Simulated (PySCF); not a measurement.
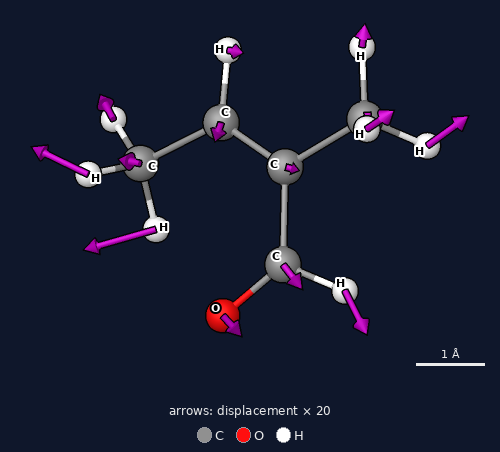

This is a relaxation of C5H8O. The starting structure is drawn; purple arrows show the displacements, magnified 20 times. The two geometries are superimposed by the best rigid fit.

Style: ball-and-stick. Shown from a free direction.

The start comes from GFN2-xTB.

Computed with PySCF 2.14.0, density-fitted response routines, PBE0-D3(BJ)/def2-SVP geometry optimisation, gas phase. 

Which element moves most?

Answer. Hydrogen: up to 0.058 Å, against 0.025 Å for carbon.

Describe the change and its energy.

Answer. An H atom moves most after the best rigid fit: 0.058 Å. By element the largest moves are H 0.058 Å, C 0.025 Å, O 0.023 Å. Some distances before and after: C–C 1.463 → 1.480 Å, C–H 1.084 → 1.098 Å, C–H 1.110 → 1.123 Å, C–C 1.343 → 1.351 Å. The energy falls by 0.91 kcal/mol in 6 geometry steps. The largest force component goes from 0.5 to 0.0065 eV/Å.

Timing: the PBE0-D3(BJ)/def2-SVP geometry optimisation behind this (14 atoms in its input) took 65 s on one thread (processor not recorded).
